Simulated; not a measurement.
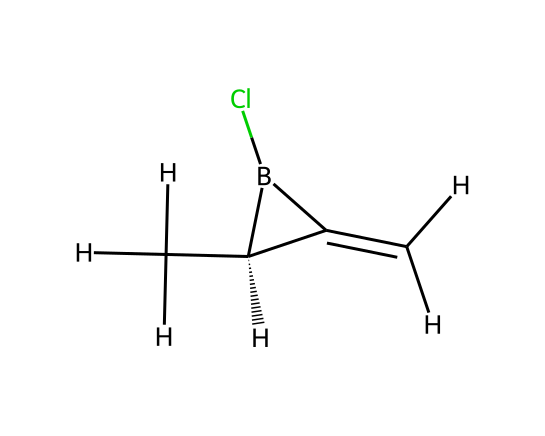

A structural formula.

> Write the SMILES.

C=C1B(Cl)[C@@H]1C

> Give the formula, hydrogens included.

C4H6BCl.

> An optimisation with PBE0-D4/def2-TZVP gave a structure of which point group?

C1.

The parts below concern this one geometry. Atoms keep their numbers from picture to picture. Computed geometry: PBE0-D4/def2-TZVP optimisation.

Shape

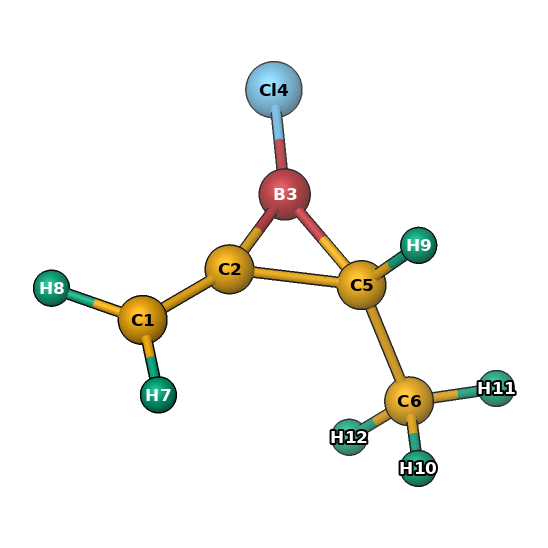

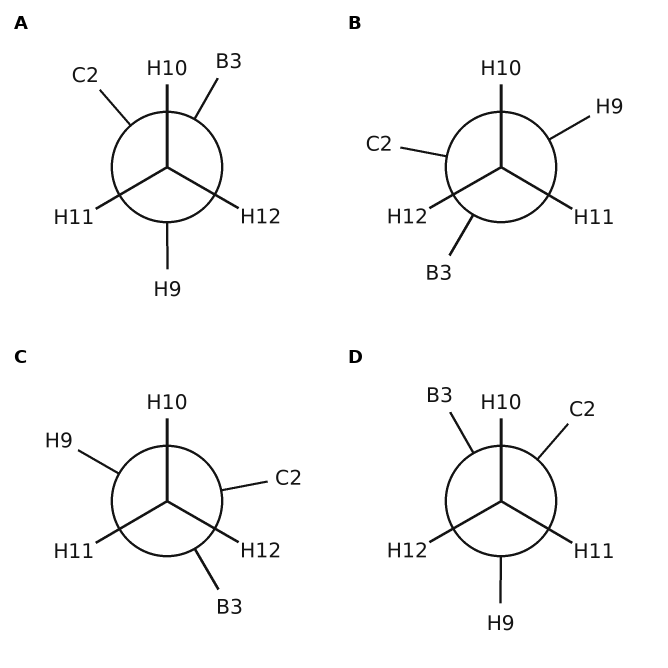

Atoms fade into the background with distance from the viewer. Bonds that would overlap in a projection are set slightly apart.

> Which Newman projection shows the view along C6–C5, with C6 in front?

B. The torsion angle H10–C6–C5–C2 is −79°, synclinal (gauche).

Dipole moment

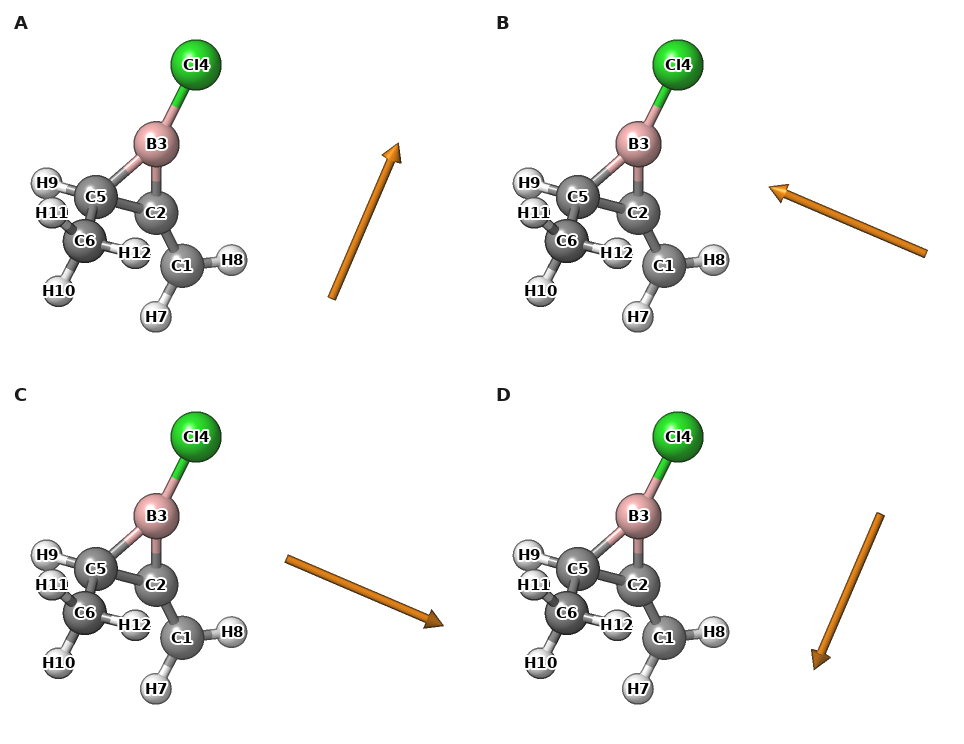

The same molecule four times, each with an arrow. Properties computed with RKS B3LYP-D4/def2-TZVPP.

> Which arrow points along the dipole moment, from the negative to the positive end?

D. The dipole moment is 1.19 D; it points from the side of Cl4 to the side of H7, H10 (the outermost atoms at the two ends).

Levels of theory compared

Program: an electronic-structure code.

Compare HOMO energy (eV) at these levels: B3LYP-D4/def2-TZVPP; B97M-V/def2-TZVPP; BHLYP-D4/def2-TZVPP; BLYP-D4/def2-TZVPP; HSE06 (plane-wave form)-D4/def2-TZVPP; PBE0-D4/def2-QZVPP; r2SCAN0-D4/def2-TZVPP; r2SCANh-D4/def2-TZVPP; revPBE-D4/def2-TZVPP; ωB97M-V/def2-QZVPP.

| level | HOMO energy (eV) |
| --- | --- |
| B3LYP-D4/def2-TZVPP | −7.08 |
| B97M-V/def2-TZVPP | −6.32 |
| BHLYP-D4/def2-TZVPP | −8.49 |
| BLYP-D4/def2-TZVPP | −5.88 |
| HSE06 (plane-wave form)-D4/def2-TZVPP | −6.88 |
| PBE0-D4/def2-QZVPP | −7.30 |
| r2SCAN0-D4/def2-TZVPP | −7.44 |
| r2SCANh-D4/def2-TZVPP | −6.71 |
| revPBE-D4/def2-TZVPP | −5.93 |
| ωB97M-V/def2-QZVPP | −9.53 |

Thermal motion

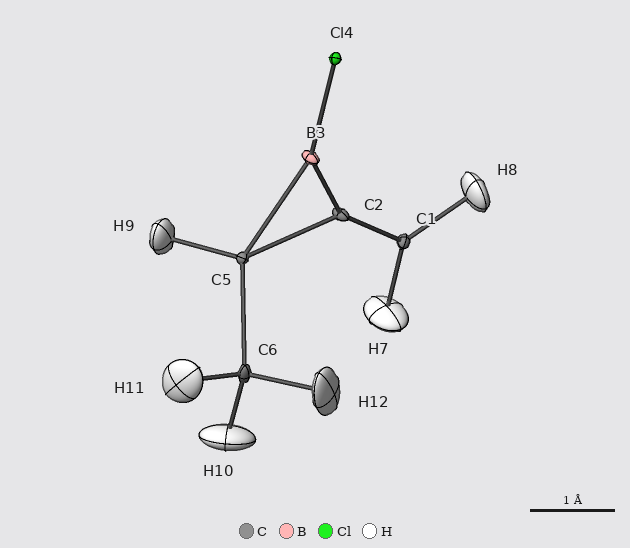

Displacement ellipsoids at the 50 % level, from the internal vibrations of the free molecule (harmonic, no overall translation or rotation; no half-axis is drawn under 0.075 Å). Vibrations computed with RKS PBE0-D4/def2-TZVP. Temperature: 100 K.

> Which atom moves most?

H12, with U_eq = 0.0355 Å².

> Does H12 move more along its bond or across it?

Across it: the root-mean-square amplitude is 0.081 Å along the bond and up to 0.277 Å across, since bending and torsion are softer than stretching.

List U_eq and the three principal root-mean-square amplitudes for each kind of atom.

```csv
atom,U_eq (Å²),rms amplitudes (Å)
C1,0.0030,"0.036, 0.059, 0.067"
C2,0.0031,"0.042, 0.044, 0.075"
B3,0.0036,"0.038, 0.053, 0.081"
Cl4,0.00095,"0.019, 0.028, 0.042"
C5,0.0024,"0.042, 0.046, 0.058"
C6,0.0046,"0.028, 0.055, 0.100"
H7,0.0258,"0.087, 0.153, 0.215"
H8,0.0206,"0.084, 0.156, 0.174"
H9,0.0204,"0.085, 0.127, 0.195"
H10,0.0295,"0.099, 0.174, 0.220"
H11,0.0268,"0.089, 0.164, 0.213"
H12,0.0355,"0.078, 0.153, 0.277"
```

Time and hardware: 12 timed runs behind this (inputs of 12 atoms) needed 1.3 s to 2 min of wall time each (median 3.9 s), on 4 threads of Arm Neoverse V1 (where recorded). Among them: revPBE-D4/def2-TZVPP single point, 1.3 s; BHLYP-D4/def2-TZVPP single point, 2.1 s; r2SCANh-D4/def2-TZVPP single point, 3.1 s; PBE0-D4/def2-QZVPP single point, 6 s; wB97M-V/def2-QZVPP single point, 13 s; PBE0-D4/def2-TZVP vibrational analysis, 2 min. Launch command: `dft run in.yaml --threads 4 --pin off --events-out ev --progress --plain --max-ram 10444MiB`. Each time covers all that its run computed. Some hosts were shared with other jobs. The program was a development build.
